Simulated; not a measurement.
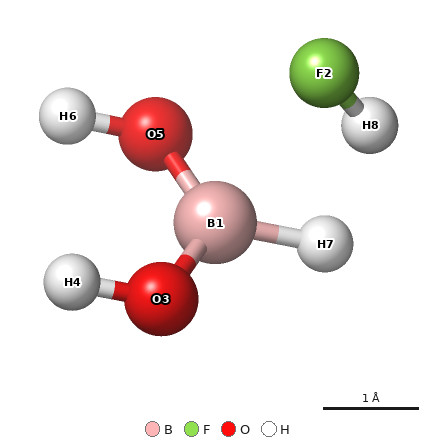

BH₄O₂F, before the relaxation. The picture is a ball-and-stick view, seen from a free direction.

The run was meant to prepare an end point of a later path (reaction) calculation, from a guessed geometry; whether the relaxed structure still is that end point isn't judged here.

All numbers below come from RKS PBE-D4/def2-SVP.

Input file:
```yaml
crystal:
  periodic: [false, false, false]
  atoms:
    - { symbol: B, position_ang: [-0.016015, 0.432485, -0.334499] }
    - { symbol: F, position_ang: [0.069051, 0.093207, 2.169064] }
    - { symbol: O, position_ang: [1.180055, -0.163947, -0.614488] }
    - { symbol: H, position_ang: [1.121417, -1.081396, -0.93554] }
    - { symbol: O, position_ang: [-1.266773, -0.06996, -0.567469] }
    - { symbol: H, position_ang: [-1.304838, -1.000723, -0.851041] }
    - { symbol: H, position_ang: [0.038629, 1.575611, 0.03854] }
    - { symbol: H, position_ang: [0.087974, 0.941622, 1.783234] }
basis:
  gaussian: { orbitals: def2-SVP }
hamiltonian:
  xc: pbe
  dispersion: d4
relax:
  f_tol: 0.03
  max_steps: 50
```

Run as
```bash
dft run input.yaml --threads 1 --pin off --max-ram 2048MiB --backend cpu --events-out ev --progress --plain --runs-dir out
```

> Where does the relaxation end?

The energy falls by 0.68 kcal/mol in 6 accepted moves (7 points after the start). Largest force component: 0.5 eV/Å at the start, 0.01 eV/Å at the end. The line search rejected the trial step at point 3 of the run, counted from 0. The largest move after the best rigid fit is that of F2, 0.21 Å. By element the largest moves are F 0.21 Å, H 0.10 Å, O 0.04 Å, B 0.03 Å. Near-neighbour distances that change, for instance: B1–H7 1.204 → 1.224 Å, F2–H8 0.932 → 0.943 Å. The run took 16 s on 1 thread of Intel(R) Xeon(R) Platinum 8259CL CPU @ 2.50GHz (Skylake/Cascade Lake), on a shared host, peak memory 0.15 GiB.

Step by step:

```json
{"step": "0", "E − E(0), kcal/mol": "0.00", "largest force component, eV/Å": "0.5035", "note": ""}
{"step": "1", "E − E(0), kcal/mol": "-0.27", "largest force component, eV/Å": "0.8765", "note": ""}
{"step": "2", "E − E(0), kcal/mol": "-0.32", "largest force component, eV/Å": "0.8023", "note": ""}
{"step": "3", "E − E(0), kcal/mol": "1.92", "largest force component, eV/Å": "0.9380", "note": "rejected"}
{"step": "4", "E − E(0), kcal/mol": "-0.52", "largest force component, eV/Å": "0.4092", "note": ""}
{"step": "5", "E − E(0), kcal/mol": "-0.62", "largest force component, eV/Å": "0.3467", "note": ""}
{"step": "6", "E − E(0), kcal/mol": "-0.68", "largest force component, eV/Å": "0.0580", "note": ""}
{"step": "7", "E − E(0), kcal/mol": "-0.68", "largest force component, eV/Å": "0.0100", "note": ""}
```

The structure at the end:

```xyz
8

B    -0.0137    0.4008   -0.3407
F     0.0698    0.2157    2.3344
O     1.1813   -0.1801   -0.6471
H     1.1167   -1.0813   -1.0116
O    -1.2675   -0.0878   -0.5607
H    -1.2967   -0.9906   -0.9258
H     0.0456    1.5290    0.1307
H     0.0742    0.9212    1.7085
```

The end point in the same view:

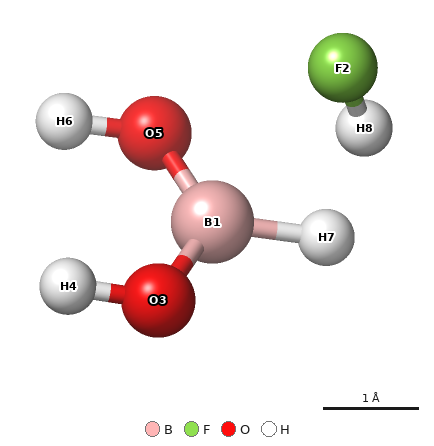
